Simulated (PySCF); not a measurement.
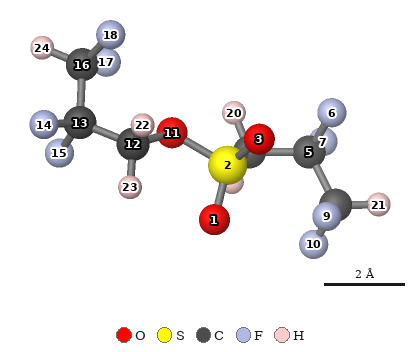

*The input geometry (ball-and-stick view, seen at a tilt; atoms are numbered from 1 in the order of the input).*

# C6H6F8O3S: excited-state calculation

System: C6H6F8O3S.
Method: TDA X3LYP/3-21G, vertical, gas phase, core orbitals frozen in the response, virtual orbitals cut by energy (PySCF 2.14.0).

The geometry comes from this level: GFN2-xTB.

### Input file
```
{"job": {"kind": "uv", "basis": "3-21G", "grid": 1, "kgrid": 1, "vcut": 0.3, "nstates": 1, "ntriplets": 0, "tda": true, "delta": ["ip_vertical"], "pop": false, "xc": "X3LYP"}, "charge": 0, "multiplicity": 1}
O     -0.793641     1.513799    -1.258946
S     -0.563598     0.854182    -0.021356
O     -0.594503     1.595973     1.185546
C     -1.511704    -0.697302     0.089974
C     -2.814903    -0.537326     0.837409
F     -2.611821    -0.200929     2.128019
F     -3.473863    -1.731655     0.887421
C     -3.783807     0.486021     0.201892
F     -3.240077     1.711480     0.203368
F     -4.005608     0.143167    -1.081214
O      0.875589     0.090926    -0.138363
C      1.927819     0.880482    -0.631499
C      3.085218    -0.039647    -1.023029
F      4.190547     0.708908    -1.269012
F      2.827928    -0.695540    -2.176888
C      3.452705    -1.085938     0.056740
F      2.533853    -2.063395     0.104817
F      3.487931    -0.501963     1.267015
H     -1.694390    -1.026351    -0.929741
H     -0.866080    -1.396098     0.617230
H     -4.747136     0.517558     0.734957
H      2.282368     1.578573     0.136602
H      1.591888     1.438906    -1.513814
H      4.438245    -1.531973    -0.151208
```

The first line tells a small driver script what to run in PySCF; the rest is the geometry in Å.

Run on 1 CPU thread, shared host.

Command:
```bash
OMP_NUM_THREADS=1 python <driver script> task.json out
```

### Output
```
start: PBE on a coarse grid of 22790 points
cycle   1  E = -1643.2913348658  dE =  3.379e+00  |g| = 1.876e+00  |ddm| = 5.484e+00
cycle   2  E = -1640.5866073879  dE =  2.705e+00  |g| = 4.157e+00  |ddm| = 7.184e+00
cycle   3  E = -1643.8109788719  dE = -3.224e+00  |g| = 8.596e-01  |ddm| = 5.737e+00
cycle   4  E = -1643.9615052727  dE = -1.505e-01  |g| = 2.814e-01  |ddm| = 1.242e+00
cycle   5  E = -1643.9714085956  dE = -9.903e-03  |g| = 1.329e-01  |ddm| = 3.528e-01
cycle   6  E = -1643.9753416061  dE = -3.933e-03  |g| = 3.632e-02  |ddm| = 1.813e-01
cycle   7  E = -1643.9755039297  dE = -1.623e-04  |g| = 2.481e-02  |ddm| = 5.444e-02
cycle   8  E = -1643.9756203877  dE = -1.165e-04  |g| = 5.285e-03  |ddm| = 2.831e-02
final grid: 102646 points
cycle   9  E = -1645.2723868592  dE = -3.540e-03  |g| = 2.083e-01  |ddm| = 5.789e-01
cycle  10  E = -1645.2614888753  dE =  1.090e-02  |g| = 3.269e-01  |ddm| = 5.314e-01
cycle  11  E = -1645.2796458514  dE = -1.816e-02  |g| = 3.252e-02  |ddm| = 3.406e-01
cycle  12  E = -1645.2798395265  dE = -1.937e-04  |g| = 3.766e-03  |ddm| = 3.512e-02
cycle  13  E = -1645.2798437435  dE = -4.217e-06  |g| = 2.534e-03  |ddm| = 6.486e-03
cycle  14  E = -1645.2798439774  dE = -2.339e-07  |g| = 8.312e-04  |ddm| = 3.145e-03
cycle  15  E = -1645.2798469855  dE = -3.008e-06  |g| = 1.640e-04  |ddm| = 9.352e-04
cycle  16  E = -1645.2798445080  dE =  2.477e-06  |g| = 6.559e-05  |ddm| = 2.292e-04
converged SCF energy = -1645.2798445080
Vertical ionisation energy (delta-SCF) = 10.7689 eV   <S^2> = 0.757

Static polarisability (au): isotropic 68.457, principal 57.599 61.240 86.532

Singlet excitations
state   eV       nm        f      main configurations
  1   7.2592    170.8   0.00015   H->L 0.94
```

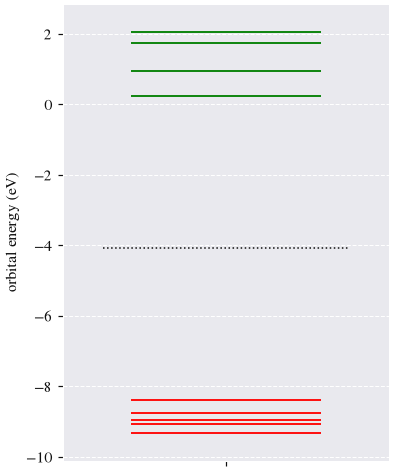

*Orbital energies near the frontier; the dotted line parts filled from empty levels, and levels within 0.02 eV of each other stand side by side.*

Highest filled −8.40 eV, lowest empty 0.22 eV, 8.62 eV apart.

### Results in brief

- outcome: converged
- total energy: −1645.279845 hartree
- HOMO: −8.40 eV
- LUMO: 0.22 eV
- dipole moment: 2.13 D
- mean polarisability: 68.46 a.u.
- vertical ionisation energy: 10.77 eV
- lowest excitation: 7.26 eV
- wall time: 34 s
- peak memory: 0.56 GiB

### Notes

Settings chosen away from the usual ones: X3LYP/3-21G; 1 states, TDA, virtual cutoff 0.3.

Hardware used: one thread of Intel Xeon Platinum 8488C. The machine was shared with other jobs.
